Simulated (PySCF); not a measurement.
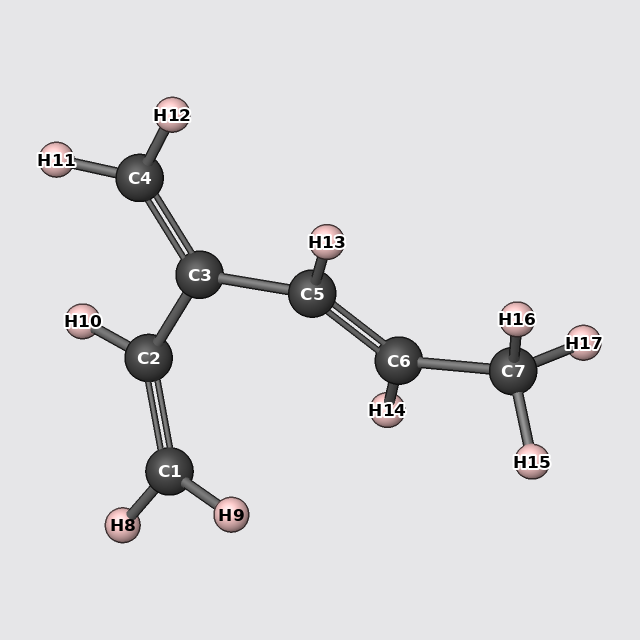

The questions are on isotropic NMR shieldings of the C atoms. Computed geometry: PBE0-D3(BJ)/def2-SVP optimisation. No frequency run is at hand to confirm it as a minimum. Properties computed with GIAO PBE0/pcSseg-1 NMR shielding, non-relativistic, IEF-PCM cyclohexane (PySCF 2.14.0).

### Which C atom is the most shielded (lowest chemical shift)?

C7 (162.7 ppm).

### Which C atom is the least shielded (highest chemical shift)?

C3 (33.3 ppm).

### How wide is the range of C shifts?

129.4 ppm.

List the isotropic NMR shieldings of the C atoms.

```tsv
atom	σ (ppm)
C1	59.2
C2	39.3
C3	33.3
C4	59.6
C5	47.8
C6	45.4
C7	162.7
```

The PBE0/pcSseg-1 NMR shielding run behind this (17 atoms in its input) took 25 s (wall time) on one thread of Arm Neoverse V1, with a peak memory of 0.9 GiB. The host was shared, so the time is rough.
